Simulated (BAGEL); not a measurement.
# C2H6SSi (SMILES C=CS[SiH3]) at RI-MP2/6-31G(d) (density fitting with qzvpp-jkfit, spherical functions)

Aim: the energy change on altering one bond length of C2H6SSi at RI-MP2/6-31G* (density fitting with qzvpp-jkfit, spherical functions), from 2 runs. 

The calculation is run with BAGEL 1.2.2.

## Step 1: The molecule

C2H6SSi: 10 atoms, total charge 0, spin state singlet. SMILES: `C=CS[SiH3]`. The coordinates come from a PBE0-D4/def2-TZVP relaxation. This is one conformer, not always the lowest.

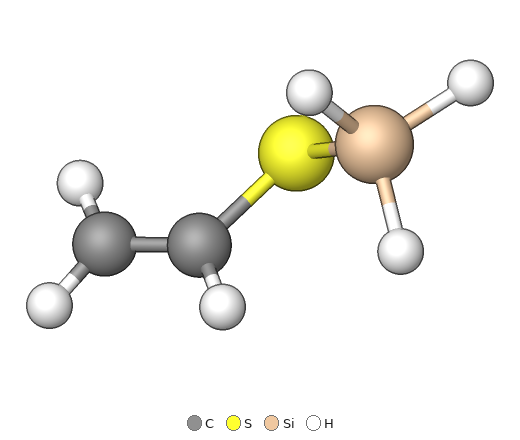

The structure, seen from a chosen angle (carbon grey, sulfur yellow, silicon light orange, hydrogen white).

## Step 2: The energy at RI-MP2/6-31G(d) (density fitting with qzvpp-jkfit, spherical functions)

File calc.json:

```json
{ "bagel": [

{
  "title": "molecule",
  "basis": "6-31gs.json",
  "df_basis": "qzvpp-jkfit",
  "angstrom": "true",
  "geometry": [
    { "atom": "C", "xyz": [   -0.195600,    2.194800,    0.281400 ] },
    { "atom": "C", "xyz": [   -0.226300,    0.880200,    0.452200 ] },
    { "atom": "S", "xyz": [   -1.058900,   -0.210600,   -0.651600 ] },
    { "atom": "Si", "xyz": [    0.221300,   -1.910500,   -0.489400 ] },
    { "atom": "H", "xyz": [   -0.634600,    2.671300,   -0.587500 ] },
    { "atom": "H", "xyz": [    0.268100,    2.831400,    1.025600 ] },
    { "atom": "H", "xyz": [    0.218000,    0.421700,    1.331200 ] },
    { "atom": "H", "xyz": [   -0.480000,   -3.012300,   -1.191100 ] },
    { "atom": "H", "xyz": [    0.422800,   -2.245200,    0.945100 ] },
    { "atom": "H", "xyz": [    1.548200,   -1.672000,   -1.112800 ] }
  ]
},
{
  "title": "hf"
},
{
  "title": "mp2",
  "ncore": 12
}

]}
```

The basis set 6-31G* is read from a file made from the Basis Set Exchange's data (not shown).

On the command line:

```
BAGEL_NUM_THREADS=1 BAGEL calc.json > calc.out
```

Log:

```text
* using 1 threads per process

  ===============================================================
  ===============================================================

  *** Geometry ***

  { "atom" : "C", "xyz" : [     -0.369630,      4.147571,      0.531769 ] },
  { "atom" : "C", "xyz" : [     -0.427645,      1.663337,      0.854534 ] },
  { "atom" : "S", "xyz" : [     -2.001031,     -0.397976,     -1.231346 ] },
  { "atom" : "Si", "xyz" : [      0.418196,     -3.610322,     -0.924832 ] },
  { "atom" : "H", "xyz" : [     -1.199220,      5.048025,     -1.110214 ] },
  { "atom" : "H", "xyz" : [      0.506636,      5.350571,      1.938103 ] },
  { "atom" : "H", "xyz" : [      0.411960,      0.796898,      2.515603 ] },
  { "atom" : "H", "xyz" : [     -0.907069,     -5.692422,     -2.250853 ] },
  { "atom" : "H", "xyz" : [      0.798976,     -4.242813,      1.785980 ] },
  { "atom" : "H", "xyz" : [      2.925674,     -3.159622,     -2.102887 ] },

  Number of auxiliary basis functions:      514

  Since a DF basis is specified, we compute 2- and 3-index integrals:
    o Being stored without compression. Storage requirement is 0.024 GB

  Number of basis functions:       76
  Number of electrons      :       48

    * METHOD: MOLECULE                             0.24

  *** RHF ***

  === Nuclear Repulsion ===
   201.0327670725

      * DIIS with orbital gradients will be used.

  === RHF iteration (6-31gs.json) ===
      0       -765.54450095          0.01282733           0.07
      1       -765.62614696          0.00499071           0.07
      2       -765.63813083          0.00153030           0.07
      3       -765.63974098          0.00030044           0.07
      4       -765.63980500          0.00010819           0.07
      5       -765.63982129          0.00004398           0.07
      6       -765.63982340          0.00001259           0.07
      7       -765.63982359          0.00000433           0.07
      8       -765.63982361          0.00000112           0.07
      9       -765.63982361          0.00000035           0.06
     10       -765.63982361          0.00000010           0.06
     11       -765.63982361          0.00000005           0.06
     12       -765.63982361          0.00000001           0.06
     13       -765.63982361          0.00000001           0.06
    * SCF iteration converged.

    * Permanent dipole moment:
           (   -0.495941,     0.029292,    -0.307007) a.u.

    * METHOD: HF                                   1.09

  *** RHF ***

  === Nuclear Repulsion ===
   201.0327670725

      * DIIS with orbital gradients will be used.

  === RHF iteration (6-31gs.json) ===
      0       -765.63982361          0.00000000           0.06
    * SCF iteration converged.

    * Permanent dipole moment:
           (   -0.495941,     0.029292,    -0.307007) a.u.

  === DF-MP2 calculation ===

    * freezing 12 orbitals
    * 3-index integral transformation done
    * assembly done

      MP2 correlation energy:   -0.4485989434      0.03

      MP2 total energy:       -766.0884225575

    * METHOD: MP2                                  0.18

  ===============================================================
```

It took 1.7 s on 1 thread of Arm Neoverse V2, shared host; peak memory 0.12 GiB.

## Step 3: The distorted shape

File calc.json:

```json
{ "bagel": [

{
  "title": "molecule",
  "basis": "6-31gs.json",
  "df_basis": "qzvpp-jkfit",
  "angstrom": "true",
  "geometry": [
    { "atom": "C", "xyz": [      -1.787878,       1.908600,       1.029479 ] },
    { "atom": "C", "xyz": [      -1.818578,       0.594000,       1.200279 ] },
    { "atom": "S", "xyz": [      -2.651178,      -0.496800,       0.096479 ] },
    { "atom": "Si", "xyz": [      -1.370978,      -2.196700,       0.258679 ] },
    { "atom": "H", "xyz": [      -2.226878,       2.385100,       0.160579 ] },
    { "atom": "H", "xyz": [      -1.324178,       2.545200,       1.773679 ] },
    { "atom": "H", "xyz": [      -1.374278,       0.135500,       2.079279 ] },
    { "atom": "H", "xyz": [      -2.072278,      -3.298500,      -0.443021 ] },
    { "atom": "H", "xyz": [      -1.169478,      -2.531400,       1.693179 ] },
    { "atom": "H", "xyz": [       1.548200,      -1.672000,      -1.112800 ] }
  ]
},

{ "title": "hf" },

{ "title": "mp2", "ncore": 12 }

]}
```

The basis set 6-31G* is read from a file made from the Basis Set Exchange's data (not shown).

On the command line:

```
BAGEL_NUM_THREADS=1 BAGEL calc.json > calc.out
```

Log:

```text
* using 1 threads per process

  ===============================================================
  ===============================================================

  *** Geometry ***

  { "atom" : "C", "xyz" : [     -3.378600,      3.606731,      1.945433 ] },
  { "atom" : "C", "xyz" : [     -3.436614,      1.122497,      2.268199 ] },
  { "atom" : "S", "xyz" : [     -5.010000,     -0.938816,      0.182319 ] },
  { "atom" : "Si", "xyz" : [     -2.590773,     -4.151161,      0.488832 ] },
  { "atom" : "H", "xyz" : [     -4.208190,      4.507186,      0.303450 ] },
  { "atom" : "H", "xyz" : [     -2.502334,      4.809731,      3.351768 ] },
  { "atom" : "H", "xyz" : [     -2.597009,      0.256058,      3.929268 ] },
  { "atom" : "H", "xyz" : [     -3.916038,     -6.233262,     -0.837188 ] },
  { "atom" : "H", "xyz" : [     -2.209993,     -4.783653,      3.199645 ] },
  { "atom" : "H", "xyz" : [      2.925674,     -3.159622,     -2.102887 ] },

  Number of auxiliary basis functions:      514

  Since a DF basis is specified, we compute 2- and 3-index integrals:
    o Being stored without compression. Storage requirement is 0.024 GB

  Number of basis functions:       76
  Number of electrons      :       48

    * METHOD: MOLECULE                             0.24

  *** RHF ***

  === Nuclear Repulsion ===
   196.7942195237

      * DIIS with orbital gradients will be used.

  === RHF iteration (6-31gs.json) ===
      0       -765.29074862          0.01425685           0.07
      1       -765.39571702          0.00782028           0.06
      2       -765.43941971          0.00188012           0.06
      3       -765.44239894          0.00040774           0.06
      4       -765.44252535          0.00013425           0.07
      5       -765.44255370          0.00005999           0.07
      6       -765.44255822          0.00001934           0.06
      7       -765.44255882          0.00000570           0.07
      8       -765.44255887          0.00000139           0.07
      9       -765.44255888          0.00000047           0.07
     10       -765.44255888          0.00000015           0.06
     11       -765.44255888          0.00000005           0.06
     12       -765.44255888          0.00000002           0.06
     13       -765.44255888          0.00000001           0.06
    * SCF iteration converged.

    * Permanent dipole moment:
           (    0.807962,    -0.138661,    -0.905036) a.u.

    * METHOD: HF                                   1.07

  *** RHF ***

  === Nuclear Repulsion ===
   196.7942195237

      * DIIS with orbital gradients will be used.

  === RHF iteration (6-31gs.json) ===
      0       -765.44255888          0.00000000           0.06
    * SCF iteration converged.

    * Permanent dipole moment:
           (    0.807962,    -0.138661,    -0.905037) a.u.

  === DF-MP2 calculation ===

    * freezing 12 orbitals
    * 3-index integral transformation done
    * assembly done

      MP2 correlation energy:   -0.4805540384      0.03

      MP2 total energy:       -765.9231129150

    * METHOD: MP2                                  0.18

  ===============================================================
```

Run time: 1.6 s. Hardware: 1 thread of Arm Neoverse V2, shared host; peak memory 0.12 GiB.

## Step 4: What came out

At RI-MP2/6-31G* (density fitting with qzvpp-jkfit, spherical functions), 12 core orbitals frozen:

| quantity | value |
| --- | --- |
| first shape: total energy | -766.08842 Eh |
| first shape: correlation energy (12 core orbitals frozen) | -448.6 mEh |
| distorted shape: total energy | -765.92311 Eh |
| distorted shape: correlation energy (12 core orbitals frozen) | -480.6 mEh |
| energy change with the Si4–H10 bond stretched from 1.485 to 3.268 Å | 4.498 eV |

What this shows: One bond (distorted shape) is far stretched, which a spin-restricted single reference describes badly; perturbation theory on it can break down and give far too much correlation. With the Si4–H10 bond stretched from 1.485 to 3.268 Å the energy rises by 4.50 eV (434 kJ/mol). The first shape isn't relaxed at this level, so the change isn't measured from a minimum. A restricted reference can't describe the breaking bond well at this length.
